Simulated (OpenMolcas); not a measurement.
# AlClOF: excited-state calculation (part 1 of 2)

AlClOF, multiplicity 2, SMILES [O][Al]([F])[Cl], computed with CASPT2/ANO-RCC-VTZP, DKH2 (OpenMolcas 26.06).

The atoms were displaced at random from an optimised geometry.

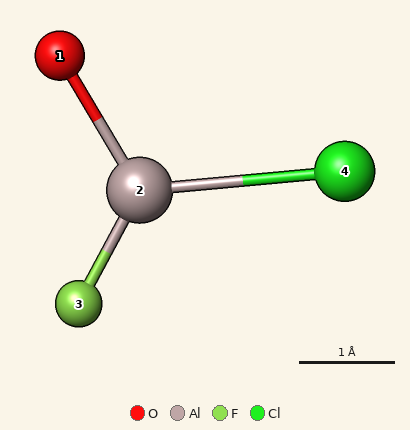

*The structure as given in the input (ball-and-stick view, seen on its broad side; atoms are numbered from 1 in the order of the input). Sticks mark near contacts.*

The input
```
* AlClFO CASPT2
&gateway
coord
4
angstrom
O        0.932893       0.611641       1.146056
Al       0.033845      -0.146869      -0.013826
F        0.263505      -1.450556      -0.352837
Cl      -1.398694       1.145811      -1.039978
basis = ANO-RCC-VTZP
group = NoSym
ricd
&seward
&rasscf
fileorb = $CurrDir/step2.RasOrb
spin = 2
nactel = 3 0 0
inactive = 22
ras2 = 2
ciroot = 2 2 1
orblisting = Nothing
&caspt2
xmultistate = all
ipea = 0
shift = 0.1
```

Machine: 1 thread of Intel Xeon (Granite Rapids), 64 GiB of memory available, shared host.

Run as:
```bash
export MOLCAS_MEM=1860
pymolcas step4.input > step4.log
```

Output
```
--- Start Module: gateway ---

                                              &GATEWAY

                       available to each process: 1.9 GB of memory, 1 thread

++    Symmetry information:
      ---------------------

                    Character Table for C1

                             E
                    a        1  x, y, xy, Rz, z, xz, Ry, yz, Rx, I
--

++    Basis set information:
      ----------------------

      Basis set label: O.ANO-RCC...4S3P2D1F.

      Electronic valence basis set:
      ------------------
      Associated Effective Charge   8.000000 au
      Associated Actual Charge      8.000000 au
      Nuclear Model: Point charge

      Shell  nPrim  nBasis  Cartesian Spherical Contaminant
         s      14       4        X
         p       9       3        X
         d       4       2                 X
         f       3       1                 X

      Basis set label: AL.ANO-RCC...5S4P2D1F.

      Electronic valence basis set:
      ------------------
      Associated Effective Charge  13.000000 au
      Associated Actual Charge     13.000000 au
      Nuclear Model: Point charge

      Shell  nPrim  nBasis  Cartesian Spherical Contaminant
         s      17       5        X
         p      12       4        X
         d       5       2                 X
         f       3       1                 X

      Basis set label: F.ANO-RCC...4S3P2D1F.

      Electronic valence basis set:
      ------------------
      Associated Effective Charge   9.000000 au
      Associated Actual Charge      9.000000 au
      Nuclear Model: Point charge

      Shell  nPrim  nBasis  Cartesian Spherical Contaminant
         s      14       4        X
         p       9       3        X
         d       4       2                 X
         f       3       1                 X

      Basis set label: CL.ANO-RCC...5S4P2D1F.

      Electronic valence basis set:
      ------------------
      Associated Effective Charge  17.000000 au
      Associated Actual Charge     17.000000 au
      Nuclear Model: Point charge

      Shell  nPrim  nBasis  Cartesian Spherical Contaminant
         s      17       5        X
         p      12       4        X
         d       5       2                 X
         f       4       1                 X
--

++    Molecular structure info:
      -------------------------

                    ************************************************
                    **** Cartesian Coordinates / bohr, angstrom ****
                    ************************************************

     Center  Label                x              y              z                     x              y              z
        1      O1               1.762912       1.155834       2.165732              0.932893       0.611641       1.146056
        2      AL2              0.063958      -0.277542      -0.026127              0.033845      -0.146869      -0.013826
        3      F3               0.497952      -2.741154      -0.666765              0.263505      -1.450556      -0.352837
        4      CL4             -2.643149       2.165269      -1.965274             -1.398694       1.145811      -1.039978

                    ***************************************
                    *    InterNuclear Distances / bohr    *
                    ***************************************

               1 O1            2 AL2           3 F3            4 CL4
    1 O1       0.000000
    2 AL2      3.121740        0.000000
    3 F3       4.980931        2.582276        0.000000
    4 CL4      6.123523        4.129896        5.968720        0.000000

                    *******************************************
                    *    InterNuclear Distances / angstrom    *
                    *******************************************

               1 O1            2 AL2           3 F3            4 CL4
    1 O1       0.000000
    2 AL2      1.651954        0.000000
    3 F3       2.635795        1.366482        0.000000
    4 CL4      3.240429        2.185447        3.158511        0.000000
--

            Nuclear Potential Energy            194.43406659 au

--- Stop Module: gateway /rc=_RC_ALL_IS_WELL_ ---
--- Module gateway spent 1 second ---

--- Start Module: seward ---

                                              &SEWARD

                       available to each process: 1.9 GB of memory, 1 thread

               SEWARD will generate:
                  Multipole Moment integrals up to order  2
                  Kinetic Energy integrals
                  Nuclear Attraction integrals (point charge)
                  One-Electron Hamiltonian integrals
                  Velocity integrals
                  Relativistic Douglas-Kroll-Hess integrals:
                    - Parametrization         : EXP
                    - DKH order of Hamiltonian: 2
                    - DKH order of Properties : 0
                         - multipole moment operators
                         - electric potential operators
                         - contact operators
                  Orbital angular momentum around ( -0.5472   0.3573  -0.4895 )
                  Velocity quadrupole around ( -0.5472   0.3573  -0.4895 )
                  Atomic mean-field integrals
                  RI decomposed two-electron repulsion integrals stored Cholesky style
                   - acCD auxiliary basis
                   - CD Threshold:   1.00E-04

                   Integrals are discarded if absolute value <: 1.00E-14
                   Integral cutoff threshold is set to       <: 1.00E-16

            Nuclear Potential Energy            194.43406659 au

      Basis set specifications :
      Symmetry species         a
      Basis functions          128

--- Stop Module: seward /rc=_RC_ALL_IS_WELL_ ---
--- Module seward spent 3 seconds ---

--- Start Module: rasscf ---

                                              &RASSCF

                       available to each process: 1.9 GB of memory, 1 thread

      Header of the ONEINT file:
      --------------------------

      OrdInt status: non-squared

      Cartesian coordinates in angstrom:
      -----------------------------------------------------
      No.  Label        X            Y            Z
      -----------------------------------------------------
       1   O1         0.93289300   0.61164100   1.14605600
       2   AL2        0.03384500  -0.14686900  -0.01382600
       3   F3         0.26350500  -1.45055600  -0.35283700
       4   CL4       -1.39869400   1.14581100  -1.03997800
      -----------------------------------------------------
      Nuclear repulsion energy =  194.43406659

++    Wave function specifications:
      -----------------------------

      Number of closed shell electrons          44
      Number of electrons in active shells       3
      Max number of holes in RAS1 space          0
      Max nr of electrons in RAS3 space          0
      Number of inactive orbitals               22
      Number of active orbitals                  2
      Number of secondary orbitals             104
      Spin quantum number                      0.5
      State symmetry                             1
--

++    Orbital specifications:
      -----------------------

      Symmetry species                           1
                                                 a
      Frozen orbitals                            0
      Inactive orbitals                         22
      Active orbitals                            2
      RAS1 orbitals                              0
      RAS2 orbitals                              2
      RAS3 orbitals                              0
      Secondary orbitals                       104
      Deleted orbitals                           0
      Number of basis functions                128
--

++    CI expansion specifications:
      ----------------------------

      Number of CSFs                             2
      Number of determinants                     2
      Number of root(s) required                 2
      Root chosen for geometry opt.              2
      CI roots used                              1     2
      weights                                0.500 0.500
      highest root included in the CI            2
      max. size of the explicit Hamiltonian      2
--

++    Optimization specifications:
      ----------------------------

      RASSCF algorithm: LK RI/DF
      Maximum number of macro iterations       200
      Maximum number of SX iterations          100
      Threshold for RASSCF energy            1.000E-08
      Threshold for max MO rotation          1.000E-01
      Threshold for max BLB element          1.000E-04
      Level shift parameter                  5.000E-01
      Make Quasi-Newton update
--

      The MO-coefficients are taken from the file:
      step2.RasOrb
      Title: RASSCF average (pseudo-natural) orbitals

      Total molecular charge    0.00

      ************************************************************************************************************************
      *                                            Wave function control section                                             *
      ************************************************************************************************************************

                                         RASSCF iterations: Energy and convergence statistics
                                         ----------------------------------------------------

          iter iter root      energy       change     param      element    value   shift minimum  type update hh:mm:ss
 Nr of preliminary CI iterations:   1
        1   1   13    0  -876.76316087    0.00E+00  -1.26E-01*  16  28 1  2.64E-01*  0.45   0.00    SX    NO    0:00:00
        2   1   13    0  -877.51428449   -7.51E-01*  8.67E-02   19  27 1  1.68E-01*  0.47   0.00    SX    NO    0:00:00
        3   1   12    0  -877.75370674   -2.39E-01* -5.72E-02   19  27 1  1.20E-01*  0.46   0.00    SX    NO    0:00:00
        4   1   12    0  -877.83282288   -7.91E-02*  3.89E-02   19  27 1  7.86E-02*  0.45   0.00    SX    NO    0:00:00
        5   1   11    0  -877.86013504   -2.73E-02*  4.29E-02   19  25 1 -5.62E-02*  0.44   2.41    LS   YES    0:00:00
        6   1   11    0  -877.87406740   -1.39E-02* -3.68E-02   19  25 1 -3.31E-02*  0.43   1.28    QN   YES    0:00:00
        7   1   11    0  -877.87808612   -4.02E-03* -3.47E-02   19  25 1 -1.60E-02*  0.43   2.08    LS   YES    0:00:00
        8   1   11    0  -877.87955039   -1.46E-03* -4.09E-02   19  27 1 -9.28E-03*  0.43   1.14    QN   YES    0:00:00
        9   1   11    0  -877.88164047   -2.09E-03* -1.20E-01*  20  23 1 -8.87E-03*  0.43   2.50    QN   YES    0:00:00
       10   1   11    0  -877.88556803   -3.93E-03* -1.37E-01*  19  25 1  1.42E-02*  0.42   1.94    QN   YES    0:00:00
       11   1   11    0  -877.88857742   -3.01E-03*  1.28E-01*  19  25 1  1.91E-02*  0.42   1.77    QN   YES    0:00:00
       12   1   11    0  -877.89095987   -2.38E-03* -1.04E-01*  19  25 1  1.87E-02*  0.42   1.82    QN   YES    0:00:00
       13   1   11    0  -877.89300553   -2.05E-03* -7.29E-02   19  25 1  1.30E-02*  0.42   1.88    LS   YES    0:00:00
       14   1   11    0  -877.89357650   -5.71E-04*  1.11E-02   19  25 1  8.99E-03*  0.42   1.28    QN   YES    0:00:00
       15   1   10    0  -877.89439034   -8.14E-04*  7.02E-03   19  27 1  3.38E-03*  0.42   1.65    LS   YES    0:00:00
       16   1   10    0  -877.89454000   -1.50E-04* -8.09E-03   19  27 1  2.64E-03*  0.42   1.03    QN   YES    0:00:00
       17   1    9    0  -877.89460559   -6.56E-05*  5.30E-03   19  27 1  8.87E-04*  0.42   1.46    QN   YES    0:00:00
       18   1    8    0  -877.89462563   -2.00E-05*  4.36E-03   20  23 1 -5.22E-04*  0.42   1.41    QN   YES    0:00:00
       19   1    8    0  -877.89463329   -7.66E-06* -6.49E-03   20  23 1 -4.33E-04*  0.42   1.83    QN   YES    0:00:00
       20   1    9    0  -877.89464005   -6.76E-06* -7.23E-03   19  33 1  3.45E-04*  0.42   1.82    QN   YES    0:00:00
       21   1    9    0  -877.89464614   -6.09E-06*  6.11E-03   19  27 1 -3.98E-04*  0.42   1.83    QN   YES    0:00:00
       22   1    8    0  -877.89465079   -4.65E-06*  3.46E-03   19  27 1 -3.17E-04*  0.42   1.53    QN   YES    0:00:00
       23   1    7    0  -877.89465255   -1.76E-06*  7.01E-04   19  27 1 -1.61E-04*  0.42   1.35    QN   YES    0:00:00
       24   1    7    0  -877.89465289   -3.40E-07* -3.24E-04   19  27 1 -5.91E-05   0.42   1.27    QN   YES    0:00:00
       25   1    6    0  -877.89465294   -4.86E-08* -5.25E-05   19  33 1 -3.10E-05   0.42   1.34    QN   YES    0:00:00
       26   1    5    0  -877.89465295   -9.84E-09   6.09E-05   19  33 1 -9.90E-06   0.42   1.35    QN   YES    0:00:00
      Convergence after 26 iterations
       27   1    5    0  -877.89465295   -1.84E-09   6.09E-05   22  25 1 -3.76E-06   0.42   1.35    QN   YES    0:00:00

      ************************************************************************************************************************
                                                      Wave function printout:
                       occupation of active orbitals, and spin coupling of open shells (u,d: Spin up or down)
      ************************************************************************************************************************

      Note: transformation to natural orbitals
      has been made, which may change the order of the CSFs.

      printout of CI-coefficients larger than  0.05 for root  1
      energy=    -877.899318
      conf/sym  11     Coeff  Weight
             1  2u   0.85963 0.73896
             2  u2  -0.51092 0.26104

      printout of CI-coefficients larger than  0.05 for root  2
      energy=    -877.889988
      conf/sym  11     Coeff  Weight
             1  2u  -0.51092 0.26104
             2  u2  -0.85963 0.73896

      Natural orbitals and occupation numbers for root  1
      sym 1:   2.000000   1.000000

      Natural orbitals and occupation numbers for root  2
      sym 1:   1.000000   2.000000

      ************************************************************************************************************************
      *                                                    Final results                                                     *
      ************************************************************************************************************************

++    Final optimization conditions:
      ------------------------------

      Average CI energy                            -877.89465295
      RASSCF energy for state  2                   -877.88998834
      Super-CI energy                                -0.00000000
      RASSCF energy change                           -0.00000000
      Max change in MO coefficients              -4.053E-05
      Max non-diagonal density matrix element     6.088E-05
      Maximum BLB matrix element                 -3.765E-06
      (orbital pair  22,  25 in symmetry   1)
      Norm of electronic gradient            6.850E-02
--

      Final state energy(ies):
      ------------------------

::    RASSCF root number  1 Total energy:   -877.89931755
::    RASSCF root number  2 Total energy:   -877.88998834
      Von Neumann Entropy (Root   1) =  0.50000

      Mulliken population analysis for root number:  1
      -----------------------------------------------

++    Molecular charges:
      ------------------

      Mulliken charges per centre
      ---------------------------

                O1      AL2     F3      CL4
      Total    8.3227 11.9176  9.4730 17.2866

      N-E     -0.3227  1.0824 -0.4730 -0.2866

      Total electronic charge=   47.000000

      Total            charge=   -0.000000
--

      Expectation values of various properties for root number:  1
      -----------------------------------------------------------

++    Molecular properties:
      ---------------------
```

Cost: the OpenMolcas run behind this (4 atoms in its input) needed 22 s of wall time on one thread of Intel Xeon 6975P-C (Granite Rapids). The machine was shared with other jobs, which can slow a run.
